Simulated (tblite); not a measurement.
Geometry relaxation, with input and output: C5H13AsGe (part 1 of 4)

- system: C5H13AsGe, SMILES C=C[CH2][GeH2][AsH]CC
- method: GFN2-xTB geometry optimisation, gas phase (tblite 0.8.0)

It belongs to a series of runs on one base structure; here: constitutional isomer.

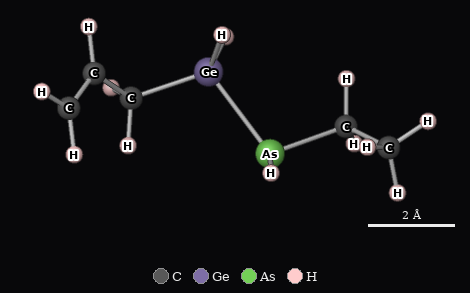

*The starting structure (ball-and-stick view, seen at an oblique angle). Sticks mark near contacts.*

Bond lengths as drawn: As–C 1.97 Å, As–Ge 2.40 Å, As–H 1.56 Å, C–C 1.35 to 1.52 Å, C–Ge 1.91 Å, C–H 1.08 to 1.12 Å and Ge–H 1.55 to 1.56 Å.

**The input**
```
{"job": {"kind": "relax", "xc": "GFN2-xTB", "basis": "xTB"}, "charge": 0, "multiplicity": 1}
C     -3.736600    -1.142500    -0.917700
C     -3.293900    -0.132500    -0.147500
C     -2.182600     0.719600    -0.623200
Ge    -0.638300     0.671100     0.506500
As     1.259800     0.100000    -0.839100
C      2.839900     0.687200     0.181600
C      3.807600    -0.478700     0.209700
H     -4.539200    -1.789800    -0.598200
H     -3.301500    -1.322800    -1.908900
H     -3.727100     0.042400     0.852900
H     -2.580300     1.755800    -0.718600
H     -1.949900     0.382600    -1.666200
H     -0.342800     2.050200     1.160800
H     -0.729700    -0.394400     1.645700
H      1.232300    -1.454400    -0.980800
H      3.258700     1.568900    -0.323200
H      2.545200     0.966200     1.222500
H      3.215600    -1.407700     0.250700
H      4.519800    -0.367300     1.054000
H      4.337800    -0.443300    -0.773500
```

The first line tells a small driver script what to run in tblite; the rest is the geometry in Å.

Run as:
```bash
OMP_NUM_THREADS=1 python <driver script> task.json out
```

**What the program printed**
```
step      E/eV     max force
  0    -586.36227    2.411
  1    -586.62184    1.844
  2    -586.79989    1.019
  3    -586.90190    0.928
  4    -586.98420    0.748
  5    -587.04693    0.604
  6    -587.08168    0.581
  7    -587.11300    0.508
  8    -587.13831    0.373
  9    -587.15579    0.286
 10    -587.16490    0.187
 11    -587.17029    0.177
 12    -587.17627    0.179
 13    -587.18159    0.249
 14    -587.18588    0.232
 15    -587.18938    0.148
 16    -587.19223    0.127
 17    -587.19482    0.149
 18    -587.19788    0.188
 19    -587.20142    0.166
 20    -587.20518    0.149
 21    -587.20907    0.132
 22    -587.21320    0.173
 23    -587.21760    0.195
 24    -587.22180    0.162
 25    -587.22479    0.125
 26    -587.22644    0.091
 27    -587.22783    0.100
 28    -587.22989    0.112
 29    -587.23263    0.157
 30    -587.23541    0.136
 31    -587.23751    0.125
 32    -587.23912    0.084
 33    -587.24057    0.085
 34    -587.24195    0.078
 35    -587.24312    0.102
 36    -587.24410    0.099
 37    -587.24503    0.076
 38    -587.24591    0.063
 39    -587.24661    0.059
 40    -587.24717    0.059
 41    -587.24769    0.056
 42    -587.24824    0.059
 43    -587.24873    0.059
 44    -587.24908    0.042
 45    -587.24933    0.040
 46    -587.24958    0.036
 47    -587.24987    0.052
 48    -587.25017    0.056
 49    -587.25045    0.039
 50    -587.25074    0.039
 51    -587.25106    0.052
 52    -587.25143    0.060
 53    -587.25187    0.065
 54    -587.25238    0.051
 55    -587.25291    0.054
 56    -587.25342    0.062
 57    -587.25392    0.072
 58    -587.25441    0.065
 59    -587.25494    0.054
 60    -587.25550    0.056
 61    -587.25613    0.065
 62    -587.25697    0.082
 63    -587.25812    0.096
 64    -587.25936    0.101
 65    -587.26040    0.105
 66    -587.26129    0.084
 67    -587.26212    0.070
 68    -587.26295    0.066
 69    -587.26388    0.077
 70    -587.26480    0.087
 71    -587.26594    0.083
 72    -587.26731    0.098
 73    -587.26833    0.093
 74    -587.26924    0.086
 75    -587.27017    0.056
 76    -587.27091    0.069
 77    -587.27143    0.053
 78    -587.27196    0.043
 79    -587.27223    0.037
 80    -587.27258    0.039
 81    -587.27296    0.048
 82    -587.27342    0.057
 83    -587.27395    0.050
 84    -587.27460    0.075
 85    -587.27537    0.075
 86    -587.27606    0.073
 87    -587.27702    0.071
 88    -587.27791    0.085
 89    -587.27918    0.094
 90    -587.27981    0.078
 91    -587.28085    0.072
 92    -587.28151    0.080
 93    -587.28205    0.051
 94    -587.28248    0.047
 95    -587.28284    0.050
 96    -587.28310    0.050
 97    -587.28354    0.048
 98    -587.28411    0.057
 99    -587.28484    0.064
100    -587.28565    0.074
101    -587.28649    0.077
102    -587.28731    0.081
103    -587.28815    0.071
104    -587.28895    0.077
105    -587.28963    0.060
106    -587.29022    0.068
107    -587.29082    0.062
108    -587.29146    0.072
109    -587.29204    0.068
110    -587.29249    0.043
111    -587.29281    0.056
112    -587.29315    0.063
113    -587.29372    0.071
114    -587.29483    0.067
115    -587.29579    0.065
116    -587.29671    0.068
117    -587.29743    0.066
118    -587.29799    0.049
119    -587.29842    0.046
120    -587.29883    0.042
121    -587.29926    0.076
122    -587.29967    0.083
123    -587.30033    0.077
124    -587.30113    0.043
125    -587.30162    0.039
126    -587.30184    0.035
127    -587.30209    0.033
128    -587.30238    0.035
129    -587.30273    0.033
130    -587.30307    0.037
131    -587.30335    0.040
132    -587.30356    0.031
133    -587.30375    0.028
134    -587.30395    0.032
135    -587.30417    0.030
136    -587.30439    0.032
137    -587.30461    0.025
138    -587.30481    0.030
139    -587.30505    0.038
140    -587.30540    0.046
141    -587.30602    0.066
142    -587.30706    0.087
143    -587.30859    0.140
144    -587.31029    0.152
145    -587.31244    0.174
146    -587.31458    0.115
147    -587.31762    0.116
148    -587.31969    0.105
149    -587.32141    0.094
150    -587.32281    0.076
151    -587.32396    0.084
152    -587.32499    0.094
153    -587.32607    0.083
154    -587.32708    0.075
155    -587.32811    0.075
156    -587.32949    0.104
157    -587.33184    0.102
158    -587.33275    0.081
159    -587.33416    0.090
160    -587.33555    0.092
161    -587.33735    0.076
162    -587.33919    0.095
163    -587.34098    0.115
164    -587.34195    0.153
165    -587.34405    0.135
166    -587.34533    0.152
167    -587.34669    0.120
168    -587.34858    0.102
169    -587.35041    0.069
170    -587.35186    0.079
171    -587.35292    0.081
172    -587.35385    0.082
173    -587.35505    0.072
174    -587.35641    0.083
175    -587.35785    0.074
176    -587.35900    0.101
177    -587.35990    0.070
178    -587.36048    0.055
179    -587.36098    0.037
180    -587.36129    0.029
181    -587.36146    0.024
182    -587.36162    0.023
183    -587.36180    0.031
184    -587.36199    0.033
185    -587.36215    0.034
186    -587.36226    0.024
187    -587.36235    0.025
188    -587.36243    0.019
189    -587.36252    0.019
190    -587.36260    0.017
191    -587.36266    0.019
192    -587.36270    0.017
193    -587.36274    0.016
194    -587.36279    0.012
195    -587.36283    0.012
196    -587.36286    0.012
197    -587.36289    0.014
198    -587.36292    0.013
199    -587.36294    0.010
200    -587.36296    0.010
201    -587.36298    0.011
202    -587.36301    0.010
203    -587.36303    0.011
204    -587.36305    0.009
```

**Trajectory as extended XYZ (Å, eV, eV/Å), 41 of the 205 frames kept, from step=0 to step=204**
```
20
Properties=species:S:1:pos:R:3:forces:R:3 step=0 energy=-586.36227
C    -3.7366   -1.1425   -0.9177    0.3340   0.7790   0.5460
C    -3.2939   -0.1325   -0.1475   -0.7280  -1.4020  -0.4960
C    -2.1826    0.7196   -0.6232   -1.3990   0.6320  -1.2540
Ge   -0.6383    0.6711    0.5065    1.8150  -0.5830   1.0200
As    1.2598    0.1000   -0.8391   -0.6880   0.9010  -2.1280
C     2.8399    0.6872    0.1816   -0.5890  -0.2490   1.1780
C     3.8076   -0.4787    0.2097    0.6470   0.2500  -0.5060
H    -4.5392   -1.7898   -0.5982    0.0980   0.0270  -0.0960
H    -3.3015   -1.3228   -1.9089   -0.3010   0.0470   0.6030
H    -3.7271    0.0424    0.8529    0.3200  -0.0210  -0.6580
H    -2.5803    1.7558   -0.7186    0.3840  -0.3730   0.1020
H    -1.9499    0.3826   -1.6662    0.1450   0.3310   0.7430
H    -0.3428    2.0502    1.1608   -0.2090  -0.4190  -0.0180
H    -0.7297   -0.3944    1.6457   -0.3640   0.5400  -0.0750
H     1.2323   -1.4544   -0.9808    0.1250   0.3560   0.9270
H     3.2587    1.5689   -0.3232   -0.1100  -0.1920   0.2400
H     2.5452    0.9662    1.2225    0.1930  -0.0210  -0.6330
H     3.2156   -1.4077    0.2507    0.6930   0.1870   0.3310
H     4.5198   -0.3673    1.0540   -0.3000  -0.3860  -0.6600
H     4.3378   -0.4433   -0.7735   -0.0670  -0.4030   0.8360
20
Properties=species:S:1:pos:R:3:forces:R:3 step=5 energy=-587.04693
C    -3.7564   -1.1570   -0.9057   -0.0120  -0.0820  -0.1270
C    -3.3091   -0.1570   -0.1738    0.0350   0.1140   0.1750
C    -2.2153    0.7306   -0.6246    0.1270   0.1440  -0.2150
Ge   -0.5405    0.6231    0.5062   -0.2340   0.0600  -0.2940
As    1.2355    0.1912   -1.0553    0.2730  -0.1440   0.3100
C     2.7843    0.6582    0.1753   -0.0190   0.0070   0.0760
C     3.8065   -0.4633    0.1944    0.1990  -0.2150  -0.0920
H    -4.5486   -1.8133   -0.5973   -0.0290  -0.0460   0.0600
H    -3.3254   -1.3279   -1.8780   -0.0750  -0.1520  -0.0890
H    -3.7098    0.0424    0.8092   -0.0900   0.0290   0.0780
H    -2.5650    1.7717   -0.7044    0.1360  -0.2390   0.1930
H    -1.9246    0.4152   -1.6372    0.0330   0.1410   0.0930
H    -0.3612    1.9934    1.1722    0.0180  -0.1620   0.0550
H    -0.7734   -0.3412    1.6655    0.0040   0.1070  -0.0130
H     1.2431   -1.3572   -0.8549   -0.0220   0.5810   0.1640
H     3.2365    1.5388   -0.2760    0.0880   0.2250  -0.0700
H     2.5296    0.9609    1.2062   -0.3290  -0.3110  -0.3910
H     3.2983   -1.4144    0.2955   -0.0520  -0.2790   0.0760
H     4.5237   -0.3983    1.0110   -0.0170   0.2500   0.0270
H     4.3668   -0.4852   -0.7410   -0.0340  -0.0260  -0.0170
20
Properties=species:S:1:pos:R:3:forces:R:3 step=10 energy=-587.16490
C    -3.7622   -1.1640   -0.9065   -0.0110  -0.0610  -0.0080
C    -3.3092   -0.1613   -0.1759    0.0040   0.0240  -0.0630
C    -2.2161    0.7275   -0.6339    0.1180  -0.0010   0.0540
Ge   -0.5429    0.6180    0.4645   -0.0050   0.0470   0.0250
As    1.2724    0.2250   -1.0722   -0.1020   0.1250  -0.0450
C     2.7959    0.6423    0.1470   -0.0390   0.0210  -0.0570
C     3.8170   -0.4892    0.1879   -0.0050   0.0790   0.0060
H    -4.5493   -1.8216   -0.5844   -0.0400  -0.0060   0.0790
H    -3.3505   -1.3617   -1.8832   -0.0030  -0.0370  -0.0190
H    -3.7195    0.0488    0.8050    0.0060  -0.0100  -0.0410
H    -2.5440    1.7656   -0.6608   -0.0520   0.0660   0.0580
H    -1.9101    0.4492   -1.6440   -0.1100   0.0170  -0.1350
H    -0.3624    1.9456    1.1871    0.0160   0.0970   0.0360
H    -0.7840   -0.3008    1.6572    0.0500  -0.0600  -0.0680
H     1.2426   -1.2381   -0.7703   -0.0090  -0.1810   0.0470
H     3.2459    1.5546   -0.2598    0.1420  -0.0560   0.1040
H     2.4455    0.8943    1.1495   -0.0550  -0.1180   0.0370
H     3.3262   -1.4561    0.3237    0.0380   0.1030   0.0180
H     4.5249   -0.3554    1.0030    0.0490   0.0630   0.0210
H     4.3745   -0.5121   -0.7466    0.0090  -0.1090  -0.0480
20
Properties=species:S:1:pos:R:3:forces:R:3 step=15 energy=-587.18938
C    -3.7634   -1.1749   -0.9066    0.0120   0.0260   0.0160
C    -3.3046   -0.1619   -0.1907   -0.0040  -0.0580   0.0000
C    -2.2096    0.7320   -0.6419   -0.1310  -0.0080  -0.0130
Ge   -0.5411    0.6359    0.4616    0.0220   0.0180  -0.0150
As    1.2610    0.2377   -1.0814    0.0830  -0.1160  -0.0410
C     2.7945    0.6408    0.1355    0.0690  -0.0400   0.0250
C     3.8255   -0.4807    0.1839   -0.0150  -0.0480   0.0050
H    -4.5549   -1.8202   -0.5606    0.0500   0.0400  -0.0030
H    -3.3614   -1.3855   -1.8863   -0.0300  -0.0470   0.0390
H    -3.7187    0.0478    0.7887    0.0210   0.0110  -0.0150
H    -2.5479    1.7691   -0.6329   -0.0340   0.0310  -0.0150
H    -1.9376    0.4714   -1.6694    0.0100   0.0780   0.0080
H    -0.3602    1.9609    1.2007   -0.0280   0.0210  -0.0010
H    -0.7697   -0.3111    1.6342    0.0390  -0.0280  -0.0510
H     1.2379   -1.2361   -0.7453   -0.0250   0.0440  -0.0440
H     3.2842    1.5511   -0.2247   -0.0920   0.0280   0.0670
H     2.4118    0.8429    1.1383    0.0540   0.0090   0.0250
H     3.3392   -1.4425    0.3422   -0.0120  -0.0260   0.0880
H     4.5346   -0.3216    0.9971    0.0150   0.0300  -0.0870
H     4.3752   -0.5445   -0.7553   -0.0050   0.0360   0.0130
20
Properties=species:S:1:pos:R:3:forces:R:3 step=20 energy=-587.20518
C    -3.7627   -1.1842   -0.9042    0.0010  -0.0280   0.0160
C    -3.3016   -0.1676   -0.1985    0.0090   0.1030   0.0090
C    -2.2288    0.7466   -0.6505    0.1090   0.0960  -0.0310
Ge   -0.5351    0.6560    0.4393   -0.0050   0.0030  -0.1050
As    1.2855    0.2232   -1.1046   -0.0250   0.0680   0.0790
C     2.8001    0.6266    0.1398   -0.1000   0.0310   0.0760
C     3.8320   -0.4885    0.1830    0.0600   0.0510   0.0210
H    -4.5509   -1.8154   -0.5371   -0.0460  -0.0800   0.0330
H    -3.3766   -1.4230   -1.8814    0.0300   0.0180  -0.0170
H    -3.7134    0.0500    0.7787   -0.0170  -0.0170   0.0350
H    -2.5725    1.7832   -0.6165   -0.0480  -0.0340   0.0130
H    -1.9581    0.5206   -1.6867   -0.0140   0.0150   0.0260
H    -0.3713    1.9778    1.2081   -0.0170  -0.0880  -0.0570
H    -0.7401   -0.3294    1.5923    0.0320   0.0420  -0.0710
H     1.2242   -1.2365   -0.7408    0.0050  -0.0300  -0.0180
H     3.2765    1.5595   -0.1747   -0.0300  -0.0160  -0.0680
H     2.4094    0.8040    1.1441   -0.0250  -0.0380   0.0490
H     3.3486   -1.4433    0.3930    0.0820   0.0140  -0.0080
H     4.5597   -0.2875    0.9659    0.0840  -0.0450   0.0520
H     4.3700   -0.5613   -0.7620   -0.0830  -0.0660  -0.0330
20
Properties=species:S:1:pos:R:3:forces:R:3 step=26 energy=-587.22644
C    -3.7575   -1.1962   -0.8876    0.0110  -0.0010  -0.0080
C    -3.2987   -0.1584   -0.2088   -0.0080  -0.0210   0.0250
C    -2.2469    0.7828   -0.6670   -0.0330  -0.0370  -0.0110
Ge   -0.5298    0.6803    0.3757   -0.0550  -0.0400   0.0100
As    1.3120    0.2170   -1.1102    0.0320   0.0490  -0.0290
C     2.7934    0.6094    0.1770    0.0010  -0.0300  -0.0010
C     3.8542   -0.4833    0.1960   -0.0230  -0.0280   0.0150
H    -4.5402   -1.8264   -0.4978    0.0540  -0.0050   0.0220
H    -3.3873   -1.4586   -1.8655    0.0400   0.0600  -0.0130
H    -3.7066    0.0512    0.7725    0.0060   0.0400   0.0300
H    -2.6248    1.8040   -0.5927    0.0330   0.0190   0.0040
H    -1.9903    0.5946   -1.7115   -0.0680  -0.0270  -0.0540
H    -0.3916    1.9656    1.1888    0.0440   0.0290  -0.0330
H    -0.6866   -0.3363    1.4987   -0.0360  -0.0170   0.0060
H     1.2087   -1.2418   -0.7499    0.0110  -0.0260   0.0080
H     3.2411    1.5607   -0.1292    0.0020  -0.0330   0.0500
H     2.3956    0.7436    1.1855   -0.0170   0.0200   0.0030
H     3.3993   -1.4365    0.4630    0.0090  -0.0310   0.0270
H     4.6271   -0.2599    0.9314    0.0150   0.0210  -0.0510
H     4.3239   -0.6011   -0.7811   -0.0170   0.0560  -0.0010
20
Properties=species:S:1:pos:R:3:forces:R:3 step=31 energy=-587.23751
C    -3.7463   -1.1999   -0.8763    0.0230   0.0210   0.0400
C    -3.3014   -0.1540   -0.2022   -0.0230   0.0700  -0.0100
C    -2.2714    0.7930   -0.6874    0.0410   0.0510   0.0110
Ge   -0.5452    0.6777    0.3380    0.1230   0.0020  -0.0240
As    1.3298    0.2200   -1.1168   -0.0080  -0.0480   0.0350
C     2.7833    0.5900    0.2080    0.0050   0.0250   0.0090
C     3.8598   -0.4873    0.2073   -0.0030   0.0010  -0.0280
H    -4.5061   -1.8439   -0.4678    0.0210  -0.0640  -0.0510
H    -3.3717   -1.4405   -1.8590   -0.0290  -0.0130   0.0300
H    -3.6986    0.0679    0.7810    0.0020  -0.0300   0.0180
H    -2.6344    1.8164   -0.5800   -0.0130   0.0140  -0.0400
H    -2.0488    0.6177   -1.7433   -0.0340  -0.0100   0.0350
H    -0.3798    1.9647    1.1530   -0.0030  -0.0260  -0.0430
H    -0.6813   -0.3486    1.4533   -0.0700  -0.0030   0.0260
H     1.2095   -1.2418   -0.7598    0.0110   0.0040  -0.0280
H     3.2287    1.5448   -0.0838    0.0250   0.0520   0.0410
H     2.3755    0.7186    1.2137   -0.0100  -0.0430  -0.0090
H     3.4394   -1.4455    0.5102    0.0010  -0.0090  -0.0030
H     4.6720   -0.2390    0.8911   -0.0490   0.0320   0.0040
H     4.2819   -0.5998   -0.7919   -0.0080  -0.0250  -0.0150
```

The GFN2-xTB geometry optimisation behind this (20 atoms in its input) took 1.8 s (wall time) on one thread of Arm Neoverse V1, with a peak memory of 0.18 GiB. The host was shared with other jobs.
